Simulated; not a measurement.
## BiTe: single-point calculation

- system: BiTe (2 atoms in the cell)
- method: DFT PBE, spin-orbit coupling, plane waves, PAW

The structure was built on a prototype by a generator; it need not be a known phase. It belongs to a series of runs on one base structure; here: bulk with spin-orbit coupling.

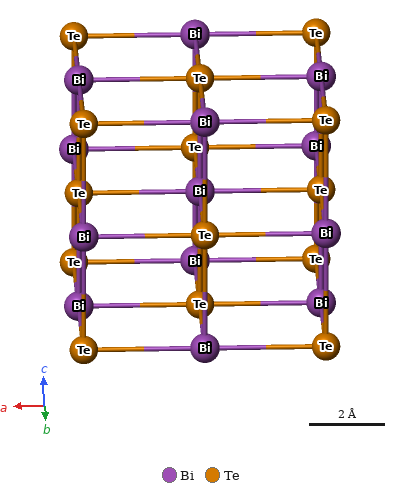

Fig. 1: The input geometry (ball-and-stick view of the cell 4 times as large as that of the calculation, set on its symmetry axes, seen at an oblique angle). Near neighbours in the crystal (not all of them lie inside the picture): Bi has 6 Te at 3.25 Å; Te has 6 Bi at 3.25 Å.

## Summary

- outcome: converged
- space group (tolerance 0.01 Å): Fm-3m (225)
- electrons treated: 31
- free energy: −19421.3350 eV
- Fermi energy: 9.404 eV
- gap on the k-point mesh: none (metallic)
- net moment of the cell: 0.00 μB
- integrated absolute moment: 0.00 μB
- pressure: 1.44 GPa
- largest force (length of the vector): under 0.001 eV/Å
- hardware: 2 threads of Arm Neoverse V1, 24 GiB of memory available, shared host
- wall time: 8.8 s (CPU time 16 s)
- peak memory: 0.57 GiB

## Input
```yaml
crystal:
  lattice:
    - [4.5978826513, 0.0, 0.0]
    - [-2.2989413256, 3.9818831796, 0.0]
    - [2.2989413256, 1.3272943932, 3.7541554643]
  atoms:
    - { symbol: Bi, position: [0.0, 0.5, 0.5] }
    - { symbol: Te, position: [0.0, 0.0, 0.0] }
basis:
  ecutwfc: 420
kpoints:
  mp_grid: { grid: [9, 9, 9] }
hamiltonian:
  xc: pbe
scf:
  occupations: { method: gaussian, width: 0.1 }
output:
  forces: true
  stress: true
  eigenvalues: true
magnetization:
  noncollinear: true
  spin_orbit: true
```

Launch command:
```bash
dft run input.yaml --threads 2 --pin off --max-ram 5120MiB --backend cpu --events-out ev --progress --plain --runs-dir out
```

## The program's output
```
Engine: dft, aarch64-unknown-linux-gnu
Pseudopotentials: kind: paw_fr
Pseudopotential: Bi, paw_fr, valence charge 15, recommended cutoff 420 eV (normal), Bi.paw#standard-fr
Pseudopotential: Te, paw_fr, valence charge 16, recommended cutoff 420 eV (normal), Te.paw#standard-fr
Functional definition: PBE
  parameter kappa = 0.804
  parameter beta = 0.06672455060314922
  exchange = pbe_x(kappa = kappa, mu = beta*pi^2/3)
  correlation = pbe_c(beta = beta)
non-collinear run that drives no moment, with spin-orbit: no starting moment large enough to seed its density (crystal.atoms[].spin), no starting occupations that ask for one, no magnetisation constraint and no magnetic field, so the semilocal B_xc is pinned to zero
Crystal: 2 atoms, lattice volume = 68.732 Å³
Basis set: ecut = 420 eV, 1363 PW (Γ), exchange–correlation on 64×64×64 points (8 copies of the dense FFT grid, shifted against one another)
Bands: 40, of which v1, the nominal top of the filled ones, is band 31 counted from 1 (30 counted from 0)
Symmetry: 48 space group operations + 48 with time reversal
Magnetic group: BNS 225.117 (UNI 1619), of the structure as read, at distance tolerance 4.1e-5 Å
k-points: 35 of 729
Projection manifold: j_resolved (fully-relativistic pseudo-atomic orbitals)
Non-local potential: Bi, projectors of the file, l = 0: 2, l = 1: 4, l = 2: 4, l = 3: 4
Non-local potential: Te, projectors of the file, l = 0: 2, l = 1: 4, l = 2: 4, l = 3: 4
PAW form: soft (Blöchl's): semilocal exchange-correlation on the pseudo side does not see the compensation charge
PAW one-centre angular grid: Bi, 590 points (default); XC on 96 Gauss nodes
PAW one-centre angular grid: Te, 590 points (default); XC on 64 Gauss nodes
Initial density: superposition of atomic densities (chi_scale 0.1, normalization cell, long waves kept (reshape's long-wave potential 0.00 eV rms))
Initial wavefunctions: pseudopotential atomic-orbital guess
Functional: x = pbe(κ = 0.804, μ = 0.2195149727645171), c = pbe(β = 0.06672455060314922)
SCF iter   1: F=—  HF=-19421.331435 eV  |F-HF|=—  |Δ(HF+E_count)|=         —  Δρ=9.07e-3  dr2=6.13e-2  dr2_m=0.00e0 (ungated)  ethr=3.10e-3  |M|=0.00e0 ∫|m|=0.00e0 μB  |m|>n=0.0e0 m-floor=0.0e0 τ_xc=0.0e0  β_m=0.30  ⟨swp⟩=10.1  Hψ=3769  notcnv=0
preconditioner: auto → Kerker (q_TF=auto, 2.389 Å⁻¹)  [metal: Δε(μ)=0.063 eV  Ē_g=9.467 eV  σ=0.100 eV  W_gap=0.33  n_scr=14 (ndim 8)  ℏωp=14.9 eV  f_vac=0.001  D(μ)=1.96/eV (n_scr^D=14)]
spin=Noncollinear: Kerker preconditioning applied to the charge; magnetization (m_x, m_y, m_z) channels mix plain (no charge-response kernel on spin).
SCF iter   2: F=—  HF=-19421.331520 eV  |F-HF|=—  |Δ(HF+E_count)|=   8.53e-5  Δρ=7.18e-3  dr2=3.95e-2  dr2_m=0.00e0 (ungated)  ethr=1.98e-4  |M|=0.00e0 ∫|m|=0.00e0 μB  |m|>n=0.0e0 m-floor=0.0e0 τ_xc=0.0e0  β_m=0.60  ⟨swp⟩=1.5  Hψ=873  notcnv=0
SCF iter   3: F=—  HF=-19421.334420 eV  |F-HF|=—  |Δ(HF+E_count)|=   2.90e-3  Δρ=1.70e-3  dr2=2.65e-3  dr2_m=0.00e0 (ungated)  ethr=1.28e-4  |M|=0.00e0 ∫|m|=0.00e0 μB  |m|>n=0.0e0 m-floor=0.0e0 τ_xc=0.0e0  β_m=0.59  ⟨swp⟩=2.2  Hψ=1199  notcnv=0
SCF iter   4: F=—  HF=-19421.334642 eV  |F-HF|=—  |Δ(HF+E_count)|=   2.22e-4  Δρ=9.13e-4  dr2=9.03e-4  dr2_m=0.00e0 (ungated)  ethr=8.53e-6  |M|=0.00e0 ∫|m|=0.00e0 μB  |m|>n=0.0e0 m-floor=0.0e0 τ_xc=0.0e0  β_m=0.80  ⟨swp⟩=2.0  Hψ=1007  notcnv=0
SCF iter   5: F=—  HF=-19421.334923 eV  |F-HF|=—  |Δ(HF+E_count)|=   2.81e-4  Δρ=2.95e-4  dr2=8.32e-5  dr2_m=0.00e0 (ungated)  ethr=2.91e-6  |M|=0.00e0 ∫|m|=0.00e0 μB  |m|>n=0.0e0 m-floor=0.0e0 τ_xc=0.0e0  β_m=0.90  ⟨swp⟩=2.0  Hψ=1018  notcnv=0
SCF iter   6: F=—  HF=-19421.335011 eV  |F-HF|=—  |Δ(HF+E_count)|=   8.79e-5  Δρ=8.60e-5  dr2=4.46e-6  dr2_m=0.00e0 (ungated)  ethr=2.68e-7  |M|=0.00e0 ∫|m|=0.00e0 μB  |m|>n=0.0e0 m-floor=0.0e0 τ_xc=0.0e0  β_m=0.94  ⟨swp⟩=2.0  Hψ=843  notcnv=0
SCF iter   7: F=—  HF=-19421.335019 eV  |F-HF|=—  |Δ(HF+E_count)|=   8.02e-6  Δρ=2.61e-5  dr2=5.09e-7  dr2_m=0.00e0 (ungated)  ethr=1.44e-8  |M|=0.00e0 ∫|m|=0.00e0 μB  |m|>n=0.0e0 m-floor=0.0e0 τ_xc=0.0e0  β_m=0.97  ⟨swp⟩=2.0  Hψ=1193  notcnv=0
SCF iter   8: F=-19421.335020 eV  HF=-19421.335020 eV  |F-HF|=1.49e-8  |Δ(HF+E_count)|=   9.50e-7  Δρ=4.98e-6  dr2=1.43e-8  dr2_m=0.00e0 (ungated)  ethr=3.23e-10  |M|=0.00e0 ∫|m|=0.00e0 μB  |m|>n=0.0e0 m-floor=0.0e0 τ_xc=0.0e0  ⟨swp⟩=11.1  Hψ=3417  notcnv=0
SCF 1 converged in 8 iterations: F = -19421.335020 eV  dr2 = 1.43e-8
  greatest PAW one-centre occupation: 0.997 electrons in one spin orbital (limit 2), on the Te atom at site 1 (counted from 0), in its partial waves of l = 2
SCF converged after 8 iterations
Magnetization: |M| = 0.0000 μB,  M = (+0.0000, +0.0000, +0.0000) μB
Absolute magnetization: 0.0000 μB (∫|m|)
  site 0: m = (+0.0000, +0.0000, +0.0000) μB, |m| = 0.0000 μB  (R = 1.34 Å)
  site 1: m = (+0.0000, +0.0000, +0.0000) μB, |m| = 0.0000 μB  (R = 1.34 Å)
Free energy (F): -19421.335020 eV
Harris-Foulkes:  -19421.335020 eV  (|F-HF|=1.49e-8)
Internal energy: -19421.325801 eV  (E = F + TS)
E sigma→0 (E₀):  -19421.330410 eV
Entropy (-TS):   -0.009220 eV (-4.610 meV/atom)
Fermi energy:    9.404189 eV
--- Per-component energies (eV) ---
  E_band       = -366.040724
  E_kinetic    = 484.039600
  E_local      = -2792.106175  (includes V_loc(G=0)·N_el)
  E_nonlocal   = 251.770667
  E_hartree    = 1303.334472
  E_xc         = -276.297096
  E_vxc        = -248.870498  (∫ρ·V_xc dr)
  E_paw        = -15371.033944  (= ΣΔE_a)
  E_vpaw       = -667.539330  (= ΣTr[D̂ρ^β])
  E_aug_tail   = -0.000507  (compensation charges beyond the density's cutoff)
  E_ewald      = -3021.032817
  E_smearing   = -0.009220  (= −TS)
  E_closure    = -0.000000  (closes the sum)
  Σ components = -19421.335020   (vs F -19421.335020, Δ=0.00e0)
--- Forces (eV/Å), atoms counted from 1 ---
  atom   1  Bi    -0.00000000     0.00000000     0.00000000
  atom   2  Te     0.00000000     0.00000000     0.00000000
  max |Σ_I F_I| component: 2.24e-30 eV/Å
--- Stress (GPa, compression-positive) ---
        1.441929       0.000000       0.000000
        0.000000       1.441929       0.000000
        0.000000       0.000000       1.441929
  P = ⅓ Tr σ = 1.4419 GPa (14.419 kbar)
--- Band table (eV; the first three rows and the last of 35) ---
  k-point 0: bands = ["-28.4096", "-28.4096", "-28.4096", "-28.4096", "-26.9452", "-26.9452", "-26.9452", "-26.9452", "-26.9440", "-26.9440", "-15.0196", "-15.0196", "-15.0196", "-15.0196", "-12.0352", "-12.0352", "-12.0352", "-12.0352", "-12.0328", "-12.0328", "-3.7366", "-3.7366", "1.5554", "1.5554", "6.1699", "6.1699", "7.4933", "7.4933", "7.4933", "7.4933", "10.1818", "10.1818", "12.4181", "12.4181", "12.4181", "12.4181", "14.2977", "14.2977", "14.2977", "14.2977"]
  k-point 1: bands = ["-28.4096", "-28.4096", "-28.4096", "-28.4096", "-26.9452", "-26.9452", "-26.9452", "-26.9452", "-26.9439", "-26.9439", "-15.0197", "-15.0197", "-15.0193", "-15.0193", "-12.0358", "-12.0358", "-12.0349", "-12.0349", "-12.0323", "-12.0323", "-3.6286", "-3.6286", "1.2868", "1.2868", "6.2525", "6.2525", "7.5208", "7.5208", "7.5630", "7.5630", "9.8734", "9.8734", "11.8413", "11.8413", "11.9435", "11.9435", "14.1883", "14.1883", "14.5269", "14.5269"]
  k-point 2: bands = ["-28.4096", "-28.4096", "-28.4095", "-28.4095", "-26.9452", "-26.9452", "-26.9450", "-26.9450", "-26.9438", "-26.9438", "-15.0199", "-15.0199", "-15.0187", "-15.0187", "-12.0373", "-12.0373", "-12.0339", "-12.0339", "-12.0307", "-12.0307", "-3.3088", "-3.3088", "0.6011", "0.6011", "6.4617", "6.4617", "7.6116", "7.6116", "7.7305", "7.7305", "9.1861", "9.1861", "10.8480", "10.8480", "11.0483", "11.0483", "14.3416", "14.3416", "15.1771", "15.1771"]
  k-point 34: bands = ["-28.4094", "-28.4094", "-28.4093", "-28.4093", "-26.9451", "-26.9451", "-26.9449", "-26.9449", "-26.9435", "-26.9435", "-15.0189", "-15.0189", "-15.0181", "-15.0181", "-12.0398", "-12.0398", "-12.0339", "-12.0339", "-12.0258", "-12.0258", "-1.6298", "-1.6298", "-1.0098", "-1.0098", "4.5968", "4.5968", "4.8736", "4.8736", "7.8702", "7.8702", "9.3188", "9.3188", "13.1272", "13.1272", "13.3929", "13.3929", "14.3763", "14.3763", "15.3793", "15.3793"]
```

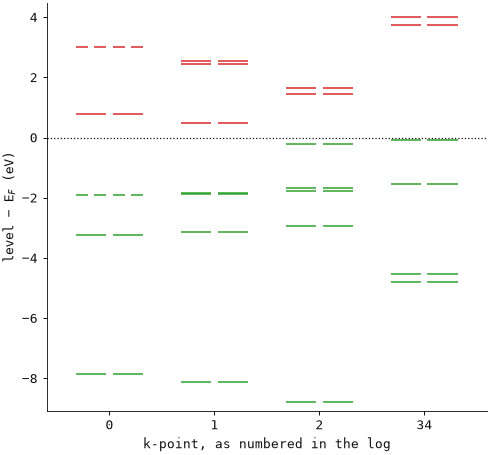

Fig. 2: Kohn–Sham levels near the Fermi level (dotted) at the few k-points that the log prints; levels within 0.02 eV of each other stand side by side. The system is metallic on the full mesh.
